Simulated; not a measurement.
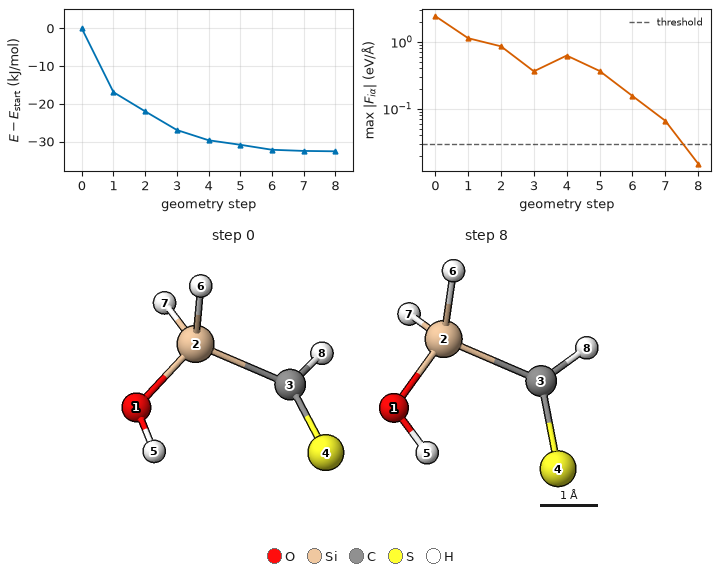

First and last geometry of a relaxation of CH₄OSSi (coarse preliminary run), with the history of the run. A ball-and-stick model, seen at a tilt.

The start comes from a force field.

Computed with RKS PBE-D4/def2-SVP. Set-up: force threshold 0.03 eV/Å; at most 200 steps.

What do the curves and the structures tell?

Answer. It converged. The energy falls by 32.6 kJ/mol in 8 geometry steps. Largest force component: 2.4 eV/Å at the start, 0.015 eV/Å at the end. The largest move after the best rigid fit is that of S4, 0.57 Å. By element the largest moves are S 0.57 Å, H 0.48 Å, O 0.28 Å, Si 0.12 Å, C 0.10 Å. Among the contacts that change: O1–Si2 1.602 → 1.669 Å, C3–H8 1.161 → 1.113 Å, C3–S4 1.594 → 1.639 Å, Si2–C3 1.863 → 1.907 Å. Among the angles between lasting bonds that change: Si2–O1–H5 119.9° → 107.8°, Si2–C3–H8 114.3° → 122.1°, O1–Si2–C3 112.4° → 105.9°. Among other motions, groups turn about Si2–C3 by about 35°, O1–Si2 by about 30°.

| step | E − E(0), kJ/mol | largest force component, eV/Å |
| --- | --- | --- |
| 0 | 0.00 | 2.4243 |
| 1 | -16.91 | 1.1343 |
| 2 | -21.99 | 0.8576 |
| 3 | -26.93 | 0.3628 |
| 4 | -29.64 | 0.6243 |
| 5 | -30.84 | 0.3677 |
| 6 | -32.16 | 0.1556 |
| 7 | -32.47 | 0.0662 |
| 8 | -32.57 | 0.0152 |

The run behind this (8 atoms in its input) took 17 s of wall time on 2 threads of Arm Neoverse V1. Command: `dft run in.yaml --threads 2 --pin off --events-out ev --progress --plain --max-ram 4352MiB`. The host was shared, so the time is rough. The program was a development build.
